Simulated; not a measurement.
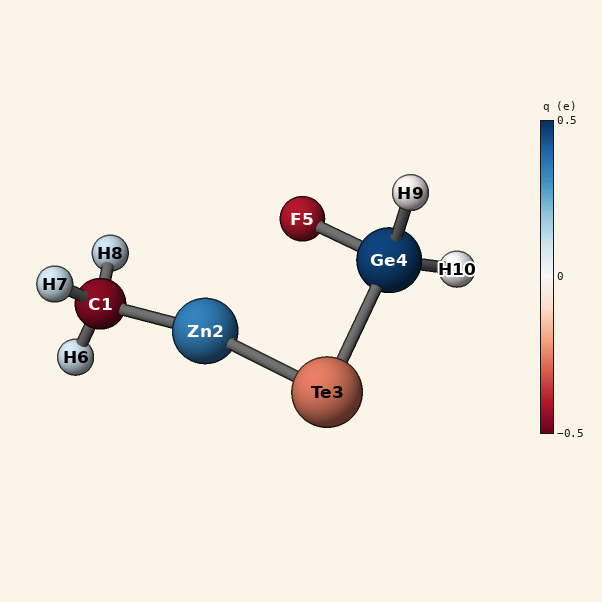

Atoms are coloured by their Mulliken charges. The computed structure is the end point of a PBE0-D4/def2-TZVP optimisation. Method: RKS B3LYP-D4/def2-TZVPP, core potentials on Te.

List the Mulliken charges.

```csv
atom,value (e)
C1,−0.45
Zn2,0.35
Te3,−0.26
Ge4,0.46
F5,−0.40
H6,0.10
H7,0.10
H8,0.11
H9,0.00
H10,0.00
```

Mulliken values depend strongly on the basis set and can even reverse the polarity of a bond.

Run time: the B3LYP-D4/def2-TZVPP single point behind this (10 atoms in its input) took 2.7 s of wall time on one NVIDIA H100 GPU, with 2 threads of AMD EPYC 7R13. The host and GPU were shared, and the program was a development build.
